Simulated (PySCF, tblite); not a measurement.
**C2H11GeNSi3: geometry, infrared bands and NMR shifts**

Wanted: the infrared bands and NMR shifts of C2H11GeNSi3 (`N#C[SiH2][Si@H]([SiH3])[CH2][GeH3]`), by calculation.

The runs use tblite 0.8.0 and PySCF 2.14.0, with density-fitted response routines of our own; the level of theory stands in each step. All values are computed, except where a source is named. Atoms are numbered from 0 throughout.

## (1) The molecule as given

18 atoms, charge 0, multiplicity 1; geometry from: force field or distance geometry start.

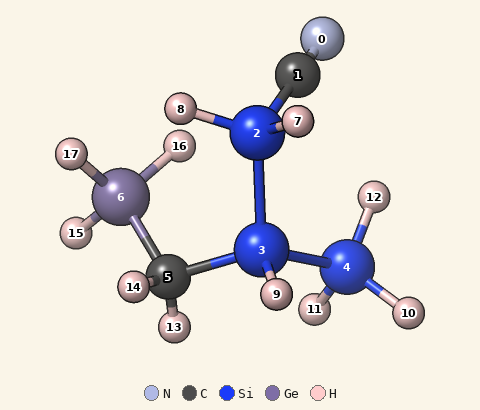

As it starts; nitrogen light blue, carbon dark grey, silicon blue, germanium purple, hydrogen pink, atoms numbered; sticks join atoms by distance.

## (2) Optimising the geometry with GFN2-xTB

The job: settings as JSON, then the geometry in Å.

```
{"job": {"kind": "relax", "xc": "GFN2-xTB", "basis": "xTB"}, "charge": 0, "multiplicity": 1}
N     -1.589100     1.157400     2.910400
C     -1.141400     1.469800     1.884700
Si    -0.406500     1.908500     0.298100
Si    -0.449700     0.161400    -1.070400
Si    -1.986100    -1.315600    -0.437700
C      1.262100    -0.593700    -1.114900
Ge     2.117100    -0.524100     0.629600
H     -1.160500     3.052400    -0.264700
H      0.981100     2.318800     0.568400
H     -0.724800     0.651300    -2.416300
H     -3.097800    -1.401500    -1.419900
H     -1.370700    -2.666400    -0.417000
H     -2.484300    -1.035900     0.919800
H      1.168000    -1.615100    -1.514600
H      1.883300     0.061700    -1.790500
H      2.953300    -1.837300     0.765500
H      1.041300    -0.507700     1.736000
H      2.995900     0.722100     0.721500
```

The run is started by

```bash
$ OMP_NUM_THREADS=1 python probes_run.py task.json out
```

This one command runs all jobs of the session in turn.

Standard output:

```text
step      E/eV     max force
  0    -539.06719    3.267
  1    -539.04314    8.589
  2    -539.32599    0.709
  3    -539.36758    0.492
  4    -539.46173    0.496
  5    -539.48396    0.495
  6    -539.51764    0.338
  7    -539.53378    0.341
  8    -539.55002    0.261
  9    -539.56059    0.254
 10    -539.57082    0.279
 11    -539.57849    0.224
 12    -539.58437    0.190
 13    -539.58853    0.149
 14    -539.59135    0.116
 15    -539.59348    0.117
 16    -539.59544    0.164
 17    -539.59737    0.188
 18    -539.59917    0.148
 19    -539.60042    0.082
 20    -539.60116    0.072
 21    -539.60176    0.076
 22    -539.60250    0.099
 23    -539.60353    0.106
 24    -539.60474    0.104
 25    -539.60584    0.102
 26    -539.60680    0.102
 27    -539.60782    0.094
 28    -539.60897    0.109
 29    -539.61012    0.094
 30    -539.61114    0.097
 31    -539.61209    0.084
 32    -539.61316    0.115
 33    -539.61436    0.118
 34    -539.61543    0.089
 35    -539.61626    0.068
 36    -539.61694    0.086
 37    -539.61750    0.074
 38    -539.61795    0.061
 39    -539.61827    0.057
 40    -539.61854    0.042
 41    -539.61888    0.056
 42    -539.61925    0.049
 43    -539.61957    0.039
 44    -539.61984    0.037
 45    -539.62014    0.057
 46    -539.62060    0.090
 47    -539.62121    0.097
 48    -539.62181    0.064
 49    -539.62231    0.059
 50    -539.62281    0.060
 51    -539.62351    0.106
 52    -539.62454    0.135
 53    -539.62565    0.107
 54    -539.62638    0.051
 55    -539.62685    0.052
 56    -539.62748    0.082
 57    -539.62845    0.128
 58    -539.62954    0.121
 59    -539.63029    0.083
 60    -539.63067    0.039
 61    -539.63099    0.069
 62    -539.63150    0.114
 63    -539.63266    0.149
 64    -539.63471    0.197
 65    -539.63613    0.157
 66    -539.63718    0.113
 67    -539.63791    0.076
 68    -539.63880    0.095
 69    -539.64004    0.145
 70    -539.64129    0.077
 71    -539.64239    0.171
 72    -539.64266    0.148
 73    -539.64353    0.071
 74    -539.64392    0.152
 75    -539.64469    0.139
 76    -539.64597    0.053
 77    -539.64713    0.178
 78    -539.64843    0.270
 79    -539.64978    0.265
 80    -539.65097    0.152
 81    -539.65188    0.059
 82    -539.65265    0.139
 83    -539.65350    0.194
 84    -539.65472    0.171
 85    -539.65624    0.082
 86    -539.65761    0.074
 87    -539.65868    0.104
 88    -539.65918    0.081
 89    -539.65953    0.067
 90    -539.65997    0.043
 91    -539.66086    0.056
 92    -539.66172    0.066
 93    -539.66281    0.068
 94    -539.66339    0.039
 95    -539.66365    0.040
 96    -539.66383    0.033
 97    -539.66412    0.046
 98    -539.66446    0.051
 99    -539.66474    0.039
100    -539.66491    0.057
101    -539.66506    0.029
102    -539.66516    0.024
103    -539.66521    0.020
104    -539.66532    0.033
105    -539.66546    0.040
106    -539.66568    0.038
107    -539.66586    0.026
108    -539.66596    0.013
109    -539.66599    0.015
110    -539.66601    0.010
111    -539.66605    0.015
112    -539.66612    0.021
113    -539.66621    0.026
114    -539.66628    0.023
115    -539.66632    0.014
116    -539.66635    0.016
117    -539.66639    0.017
118    -539.66647    0.023
119    -539.66660    0.028
120    -539.66672    0.025
121    -539.66680    0.024
122    -539.66685    0.024
123    -539.66692    0.023
124    -539.66702    0.022
125    -539.66714    0.022
126    -539.66725    0.023
127    -539.66734    0.025
128    -539.66741    0.021
129    -539.66748    0.019
130    -539.66757    0.031
131    -539.66767    0.040
132    -539.66776    0.045
133    -539.66784    0.035
134    -539.66791    0.017
135    -539.66796    0.017
136    -539.66800    0.019
137    -539.66804    0.021
138    -539.66808    0.014
139    -539.66811    0.012
140    -539.66813    0.015
141    -539.66815    0.014
142    -539.66817    0.013
143    -539.66820    0.015
144    -539.66823    0.014
145    -539.66827    0.017
146    -539.66830    0.021
147    -539.66834    0.019
148    -539.66839    0.021
149    -539.66845    0.021
150    -539.66850    0.018
151    -539.66854    0.021
152    -539.66857    0.014
153    -539.66861    0.016
154    -539.66867    0.021
155    -539.66877    0.021
156    -539.66891    0.039
157    -539.66905    0.024
158    -539.66916    0.027
159    -539.66924    0.022
160    -539.66931    0.024
161    -539.66940    0.031
162    -539.66950    0.036
163    -539.66959    0.024
164    -539.66968    0.021
165    -539.66976    0.025
166    -539.66986    0.051
167    -539.66995    0.029
168    -539.67004    0.042
169    -539.67008    0.013
170    -539.67011    0.011
171    -539.67013    0.020
172    -539.67016    0.020
173    -539.67018    0.018
174    -539.67021    0.014
175    -539.67025    0.017
176    -539.67030    0.031
177    -539.67035    0.022
178    -539.67040    0.016
179    -539.67044    0.017
180    -539.67048    0.021
181    -539.67053    0.035
182    -539.67060    0.039
183    -539.67067    0.034
184    -539.67074    0.024
185    -539.67081    0.023
186    -539.67086    0.030
187    -539.67089    0.018
188    -539.67094    0.028
189    -539.67098    0.031
190    -539.67104    0.016
191    -539.67108    0.016
192    -539.67115    0.023
193    -539.67121    0.025
194    -539.67129    0.031
195    -539.67135    0.017
196    -539.67138    0.015
197    -539.67140    0.011
198    -539.67142    0.008
```

Hardware: 1 thread of Arm Neoverse V2, shared host.

Relaxation path: (not every step is listed) (the energy doesn't fall at every step)

```csv
step,energy from step 0 (eV),largest force (eV/Å)
0,0.0000,3.2673
1,0.0240,8.5888
2,-0.2588,0.7093
3,-0.3004,0.4922
4,-0.3945,0.4963
5,-0.4168,0.4946
6,-0.4505,0.3381
7,-0.4666,0.3411
8,-0.4828,0.2611
26,-0.5396,0.1016
44,-0.5526,0.0368
62,-0.5643,0.1144
80,-0.5838,0.1524
98,-0.5973,0.0509
116,-0.5992,0.0162
134,-0.6007,0.0165
152,-0.6014,0.0144
170,-0.6029,0.0110
188,-0.6037,0.0281
193,-0.6040,0.0245
194,-0.6041,0.0309
195,-0.6042,0.0175
196,-0.6042,0.0151
197,-0.6042,0.0110
198,-0.6042,0.0085
```

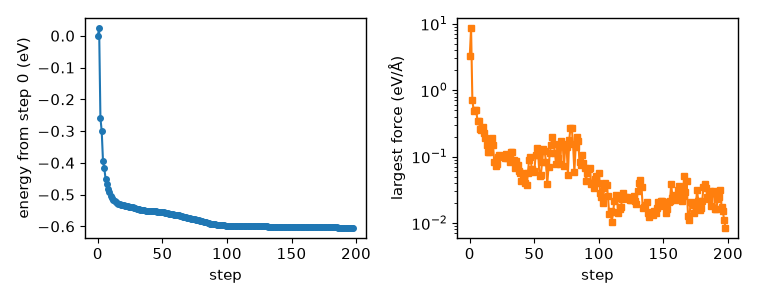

Energy and largest force along the relaxation.

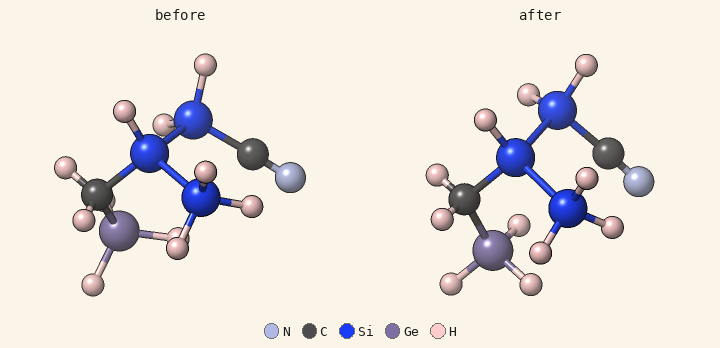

Before and after, at one scale.

Close pairs (by a distance rule), those that changed most:

```csv
bond,before (Å),after (Å),change (Å)
Si2–Si3,2.220,2.334,+0.114
Si3–Si4,2.223,2.329,+0.106
C1–Si2,1.803,1.867,+0.065
Ge6–H15,1.563,1.501,-0.062
Ge6–H16,1.543,1.494,-0.049
Si3–C5,1.871,1.914,+0.043
C5–H14,1.128,1.091,-0.037
Ge6–H17,1.528,1.494,-0.034
```

The final coordinates are the input of the step that follows.

## (3) Vibrational analysis with GFN2-xTB

The job: settings as JSON, then the geometry in Å.

```
{"job": {"kind": "ir", "xc": "GFN2-xTB", "basis": "xTB"}, "charge": 0, "multiplicity": 1}
N     -0.849396     1.464734     2.913261
C     -0.719964     1.792565     1.822297
Si    -0.501200     2.227610     0.019533
Si    -0.459995     0.198284    -1.133090
Si    -1.962464    -1.425106    -0.405187
C      1.327809    -0.482442    -1.060391
Ge     1.941681    -0.897428     0.760972
H     -1.649966     3.095426    -0.265442
H      0.702862     3.070373     0.022637
H     -0.660763     0.531967    -2.567222
H     -3.254445    -1.257237    -1.075681
H     -1.505449    -2.789473    -0.688323
H     -2.189507    -1.317750     1.035996
H      1.389893    -1.389535    -1.663358
H      2.021615     0.231240    -1.507341
H      3.308881    -1.515434     0.737063
H      1.025183    -1.863756     1.438296
H      2.026464     0.332281     1.604325
```

Standard output:

```text
mode    cm-1     km/mol
  1      14.9      2.23
  2      34.2      1.07
  3      50.7      0.14
  4      57.3      3.87
  5      73.5      0.03
  6     106.9      1.56
  7     111.1      5.45
  8     153.6      2.94
  9     195.5      7.91
 10     249.0      5.26
 11     306.9      3.14
 12     362.8      8.24
 13     371.2      9.15
 14     425.9     16.62
 15     439.4     30.34
 16     446.4     13.55
 17     478.8     61.05
 18     480.2     40.08
 19     544.9     20.26
 20     573.0    216.93
 21     579.0     68.63
 22     620.5     23.34
 23     661.6    372.75
 24     686.1    210.61
 25     696.2    249.85
 26     737.6    246.95
 27     776.2    404.39
 28     790.6    140.68
 29     801.1    166.85
 30     804.2    162.09
 31     810.3    254.65
 32     859.2    108.89
 33     871.0     95.29
 34     999.7      0.91
 35    1100.4     42.64
 36    1441.7      0.11
 37    1967.4    186.46
 38    2045.7    319.12
 39    2053.7    473.00
 40    2080.4    369.94
 41    2197.3    295.96
 42    2218.7     67.68
 43    2225.3    382.70
 44    2238.1    369.87
 45    2259.7    248.10
 46    2341.0     55.69
 47    2945.9     39.95
 48    2957.6     14.76
```

The strongest bands and the atoms that carry them (share of the mass-weighted mode):

```csv
cm⁻¹,km/mol,atoms
662,372.8,"Si2 29 %, H7 26 %, H8 26 %"
776,404.4,"H11 24 %, H12 24 %, H10 21 %"
2046,319.1,H9 73 %
2054,473.0,"H16 28 %, H15 28 %, H9 24 %, H17 19 %"
2080,369.9,"H17 56 %, H16 41 %"
2197,296.0,H8 89 %
2225,382.7,"H11 86 %, H7 10 %"
2238,369.9,H10 95 %
```

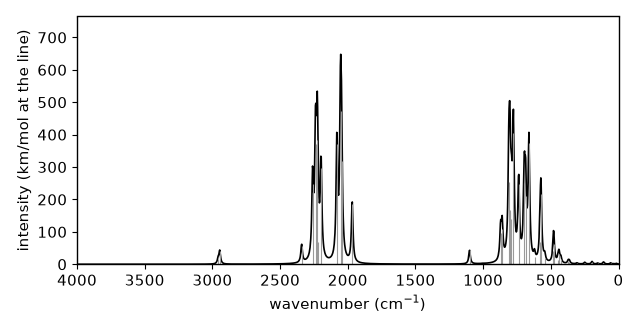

The infrared spectrum from these modes, unscaled. Lines are broadened to a width of 14 cm⁻¹ (Lorentzian).

## (4) Shielding tensors: PBE0/pcSseg-1

Settings changed since step 3:

```diff
@@ -1,2 +1,2 @@
-{"job": {"kind": "ir", "xc": "GFN2-xTB", "basis": "xTB"}, "charge": 0, "multiplicity": 1}
+{"job": {"kind": "nmr", "xc": "PBE0", "basis": "pcSseg-1"}, "charge": 0, "multiplicity": 1}
 N     -0.849396     1.464734     2.913261
```

With the program's defaults for keys left out, this is: GIAO PBE0/pcSseg-1 NMR shielding, non-relativistic, gas phase.

Standard output:

```text
coarse grid: 69328 points
cycle   1  E = -3081.8943465934  dE = -4.327e-01  |g| = 9.384e-01  |ddm| = 3.914e+00
cycle   2  E = -3081.7623410237  dE =  1.320e-01  |g| = 1.163e+00  |ddm| = 1.145e+00
cycle   3  E = -3081.9484670609  dE = -1.861e-01  |g| = 4.023e-01  |ddm| = 8.721e-01
cycle   4  E = -3081.9820801915  dE = -3.361e-02  |g| = 8.234e-02  |ddm| = 2.418e-01
cycle   5  E = -3081.9831616441  dE = -1.081e-03  |g| = 2.092e-02  |ddm| = 6.924e-02
cycle   6  E = -3081.9832861171  dE = -1.245e-04  |g| = 4.432e-03  |ddm| = 2.595e-02
cycle   7  E = -3081.9832899112  dE = -3.794e-06  |g| = 9.106e-04  |ddm| = 4.318e-03
final grid: 141320 points
cycle   8  E = -3081.9833075937  dE = -2.823e-08  |g| = 1.158e-03  |ddm| = 3.824e-03
cycle   9  E = -3081.9833070018  dE =  5.918e-07  |g| = 2.073e-03  |ddm| = 2.498e-03
cycle  10  E = -3081.9833078483  dE = -8.465e-07  |g| = 4.567e-04  |ddm| = 1.378e-03
cycle  11  E = -3081.9833078944  dE = -4.611e-08  |g| = 4.397e-05  |ddm| = 3.684e-04
cycle  12  E = -3081.9833078947  dE = -2.979e-10  |g| = 5.911e-06  |ddm| = 4.320e-05
converged SCF energy = -3081.9833078947

GIAO shielding tensors (ppm)
atom      isotropic    diamagn.    paramagn.     s11        s22        s33       span
  0 N     -105.171     338.070    -443.241   -302.839   -298.399    285.724    588.562
  1 C       62.785     264.964    -202.179    -52.230    -46.786    287.369    339.599
  2 Si     448.176     880.240    -432.064    426.712    446.448    471.366     44.654
  3 Si     429.453     882.152    -452.699    403.567    409.880    474.912     71.345
  4 Si     462.520     881.322    -418.802    439.460    469.595    478.505     39.045
  5 C      198.303     256.850     -58.547    187.011    199.179    208.719     21.708
  6 Ge    1564.621    2758.306   -1193.685   1507.535   1515.601   1670.727    163.192
  7 H       27.486      27.822      -0.336     23.875     25.045     33.538      9.663
  8 H       27.359      28.646      -1.286     24.738     24.828     32.513      7.775
  9 H       27.236      30.075      -2.839     23.361     24.669     33.677     10.315
 10 H       28.114      29.307      -1.192     24.426     25.260     34.657     10.231
 11 H       28.088      29.996      -1.909     24.170     26.679     33.413      9.243
 12 H       27.682      30.670      -2.988     24.080     26.734     32.232      8.152
 13 H       31.502      31.992      -0.490     25.622     28.629     40.256     14.635
 14 H       31.453      32.015      -0.562     25.656     28.489     40.215     14.559
 15 H       27.909      29.797      -1.888     20.883     21.940     40.905     20.022
 16 H       28.116      31.847      -3.731     21.046     24.699     38.602     17.556
 17 H       27.871      31.957      -4.086     20.402     24.466     38.746     18.345
```

Wall time 49 s (1 thread of Arm Neoverse V2, shared host); peak memory 1.1 GiB.

Shifts follow as δ = σ(reference) − σ, with reference shieldings (ppm) from runs at the same level and on the same kind of geometry: 1H TMS 31.72, 13C TMS 186.9, 29Si TMS 349.2, 15N NH3 267.7, 73Ge GeMe4 1331. The references are single molecules in the gas phase, so shifts against H2O, NH3, PH3, H3PO4 or CFCl3 are not on the usual liquid scales and can be off by tens of ppm. Atoms listed in one row are averaged.

```csv
atoms,environment,σ (ppm),δ (ppm)
C1,nitrile carbon,62.8,124.1
C5,sp3 CH2 bonded to Ge and Si,198.3,-11.4
H9,"hydrogen on a silicon bonded to C, 2 Si",27.24,4.48
H8,"hydrogen on a silicon bonded to C, Si",27.36,4.36
H7,"hydrogen on a silicon bonded to C, Si",27.49,4.23
"H10, H11, H12",hydrogen on a silicon bonded to Si,27.96,3.76
"H15, H16, H17",hydrogen on a germanium bonded to C,27.97,3.75
H14,hydrogen on an sp3 CH2 bonded to Ge and Si,31.45,0.26
H13,hydrogen on an sp3 CH2 bonded to Ge and Si,31.50,0.21
N0,nitrile nitrogen,-105.2,372.9
Si3,"silicon bonded to C, 2 Si, H",429.5,-80.3
Si2,"silicon bonded to C, Si, 2 H",448.2,-99.0
Si4,"silicon bonded to Si, 3 H",462.5,-113.4
Ge6,"germanium bonded to C, 3 H",1565,-234
```

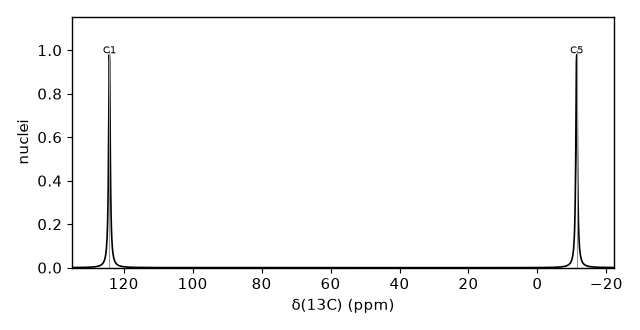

13C lines at the computed shifts, without couplings. Lines are broadened to a width of 0.54 ppm (Lorentzian).

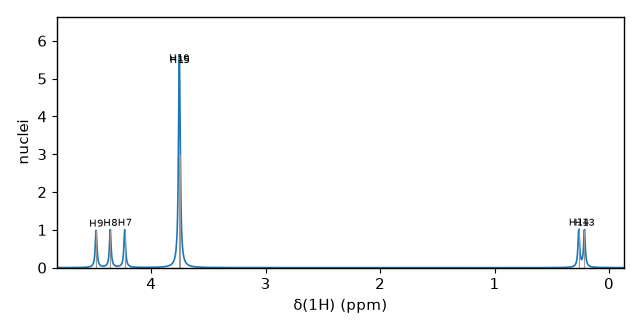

1H lines at the computed shifts, without couplings. Lines are broadened to a width of 0.02 ppm (Lorentzian).

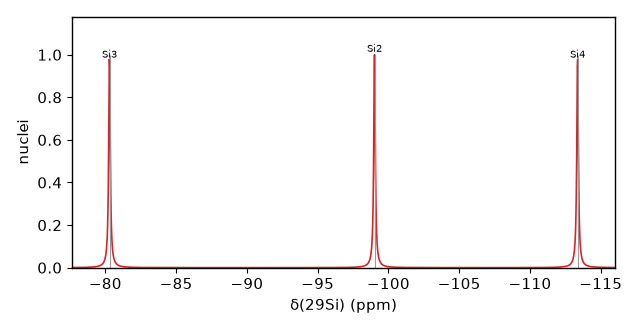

29Si lines at the computed shifts, without couplings. Lines are broadened to a width of 0.13 ppm (Lorentzian).

Charges from the same density, by scheme (e):

```csv
atoms,Mulliken,IAO,Hirshfeld,ESP fit
N0,-0.21,-0.20,-0.20,-0.40
C1,-0.19,-0.15,-0.04,0.18
Si2,0.45,0.45,0.28,0.25
Si3,0.06,0.32,0.19,0.23
Si4,0.25,0.30,0.22,0.15
C5,-0.77,-0.76,-0.24,-0.53
Ge6,0.20,0.48,0.30,0.30
```

IAO charges:

N0 -0.20; C1 -0.15; Si2 0.45; Si3 0.32; Si4 0.30; C5 -0.76; Ge6 0.48; H7 -0.08; H8 -0.08; H9 -0.09; H10 -0.09; H11 -0.09; H12 -0.08; H13 0.16; H14 0.16; H15 -0.08; H16 -0.09; H17 -0.08

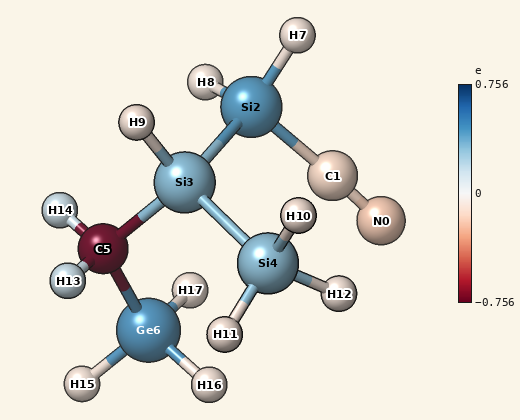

IAO charges, as colours on the atoms.

Mayer bond orders: N0–C1 2.92, C1–Si2 0.81, Si2–Si3 0.87, Si3–Si4 0.89, Si3–C5 0.91, C5–Ge6 0.94.

## (5) Summary of results

```
                                                              quantity                                         value
                             strongest single infrared mode (GFN2-xTB)                         2054 cm⁻¹, 473 km/mol
                                          zero-point energy (GFN2-xTB)                                 66.1 kcal/mol
                                13C shifts against TMS (PBE0/pcSseg-1)                              124.1, -11.4 ppm
1H shifts against TMS (PBE0/pcSseg-1, means over atoms taken as alike)  4.48, 4.36, 4.23, 3.76, 3.75, 0.26, 0.21 ppm
                                15N shifts against NH3 (PBE0/pcSseg-1)                                     372.9 ppm
                               29Si shifts against TMS (PBE0/pcSseg-1)                      -80.3, -99.0, -113.4 ppm
                             73Ge shifts against GeMe4 (PBE0/pcSseg-1)                                      -234 ppm
```

Relaxing lowered the energy by 0.604 eV in 198 steps; the close pair that moved most is Si2–Si3, from 2.220 to 2.334 Å. No mode is imaginary among the 48: a minimum at this level. The strongest single mode, at 2054 cm⁻¹, is spread over several atoms, H16, H15, H9, H17 among them. GFN2-xTB is a fitted tight-binding method: band positions and strengths are rough. Its intensities can rank the bands wrongly. C1 (nitrile carbon) lies farthest downfield among carbon, at 124.1 ppm; this is the usual window of a C≡N carbon, which has no attached hydrogen. At PBE0/pcSseg-1: The largest span, 589 ppm, is at N0, where the paramagnetic term is -443 ppm. Spin-orbit coupling is left out, which matters for shieldings and couplings at and beside the heavy atoms.
